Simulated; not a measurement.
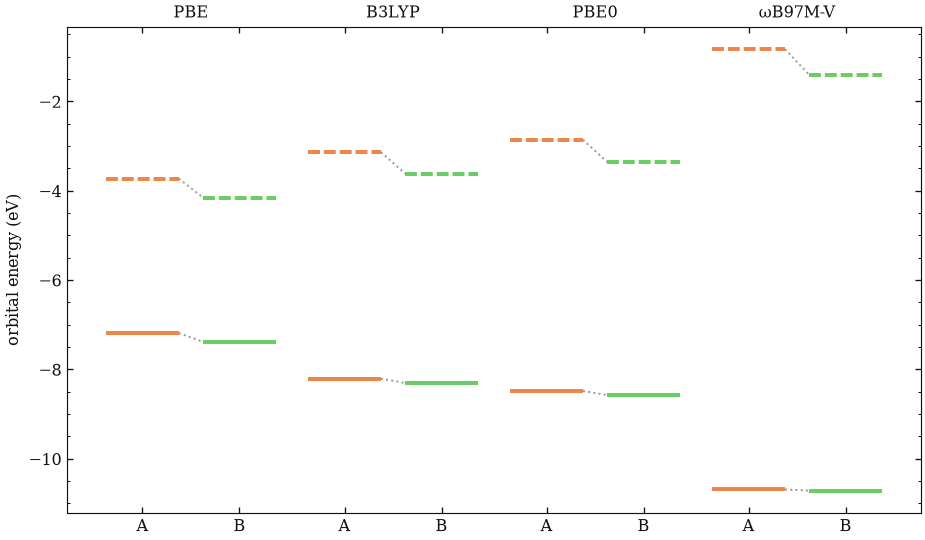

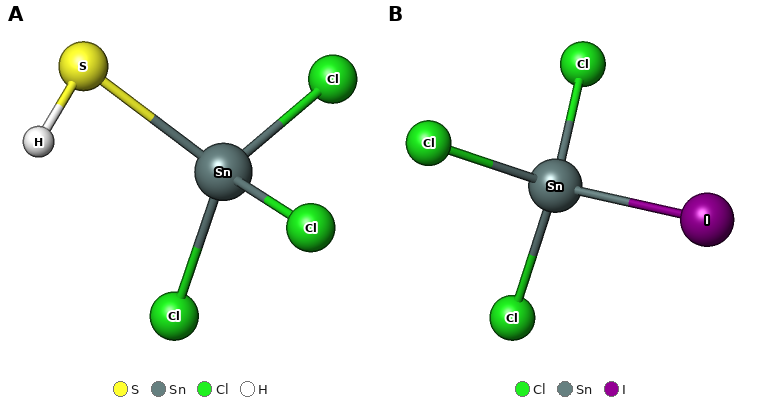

One change: A, SnHSCl₃ (SMILES [SH][Sn]([Cl])([Cl])[Cl]), becomes B, SnICl₃ (SMILES [Cl][Sn]([Cl])([Cl])[I]). SH on Sn is replaced by I. HOMO (solid) and LUMO (dashed) computed in def2-TZVPP at PBE0-D4/def2-TZVP geometries, both minima by their frequencies, gas phase.

What does the change do to HOMO and LUMO?

PBE: the HOMO falls by 0.20 eV, the LUMO falls by 0.43 eV, and the separation goes from 3.46 to 3.23 eV. B3LYP: the HOMO falls by 0.10 eV, the LUMO falls by 0.48 eV, and the separation goes from 5.07 to 4.69 eV. PBE0: the HOMO falls by 0.09 eV, the LUMO falls by 0.50 eV, and the separation goes from 5.62 to 5.22 eV. ωB97M-V: the HOMO falls by 0.03 eV, the LUMO falls by 0.57 eV, and the separation goes from 9.85 to 9.31 eV.

Do the functionals agree on the effect?

They agree on the direction for both levels; the HOMO shift lies between −0.20 and −0.03 eV and the LUMO shift between −0.57 and −0.43 eV, while the separations themselves differ by up to 6.4 eV between functionals.

Note: core potentials past krypton; spin-orbit coupling is left out, and with Sn and I it can shift these values.
